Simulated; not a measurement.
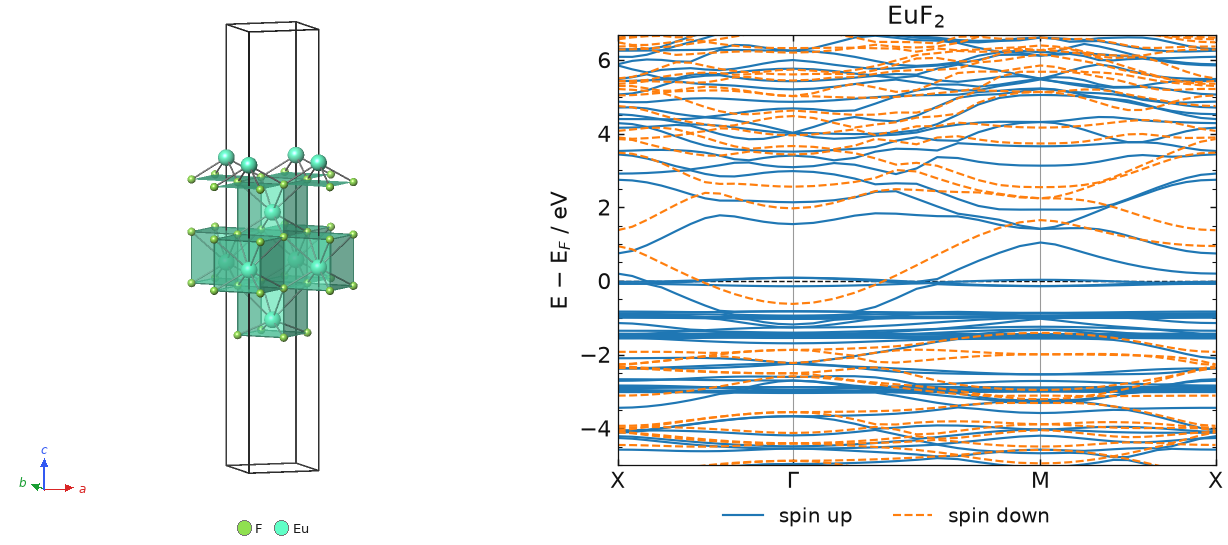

Band structure, beside the structure. Energies are counted from the Fermi level.

System: a (100) slab cut from EuF2 (Fm-3m), ended by Eu above and F below, 12 atoms in the cell; a = 4.18 Å, b = 4.18 Å, c = 25.34 Å, α = 90.00°, β = 90.00°, γ = 90.00°.

Computed with an electronic-structure code: DFT PBE+U, scalar-relativistic, plane waves, PAW, Ueff = 6 eV on Eu f, spin-polarised, 7×7×1 k mesh, 420 eV cutoff, Gaussian smearing of 0.05 eV.

### Metal, semiconductor or insulator?

A metal: bands cross the Fermi level along this path.

### Are there flat bands near the Fermi level?

15 bands within 1.5 eV of the Fermi level are narrower than 0.3 eV along the path; they lie between −1.5 and 0.1 eV and signal localised states.

The run may have settled in a state above the lowest, so this need not be the ground state. Spin-orbit coupling is left out, which matters for Eu.

The PBE+U single point behind this (12 atoms in its input) needed 3.8 min (wall time) on 4 threads of Arm Neoverse V1, with a peak memory of 3.4 GiB. The host was shared with other jobs. The program was a development build.
